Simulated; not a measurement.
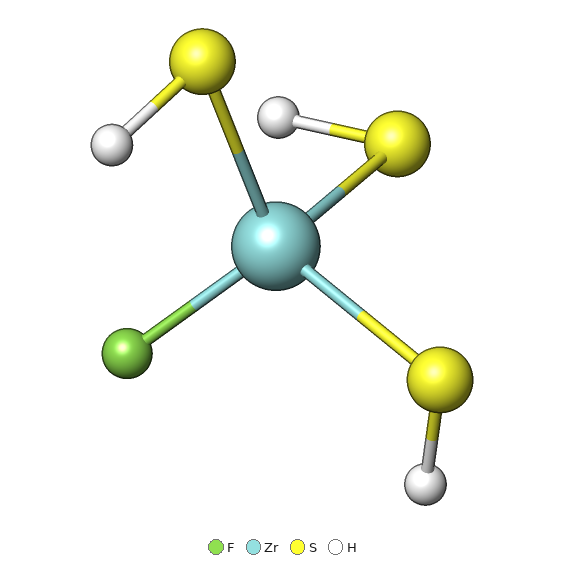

Charge 0, singlet. Sticks follow a distance rule. Harmonic vibrations computed with RKS PBE0-D4/def2-TZVP, core potentials on Zr at a stationary point of the same level.

Q: How many imaginary frequencies does it have?

A: A minimum: no imaginary frequency, and the lowest mode lies at 78 cm⁻¹.

Q: List the wavenumbers.

A: 18 modes: 78, 78, 93, 129, 129, 178, 179, 241, 351, 390, 390, 508, 510, 510, 674, 2670, 2670, 2671 cm⁻¹.

Cost: a run of the PBE0-D4/def2-TZVP vibrational analysis behind this (8 atoms in its input) took 2.6 min of wall time on 4 threads of Arm Neoverse V1. The host was shared with other jobs. The program was a development build.
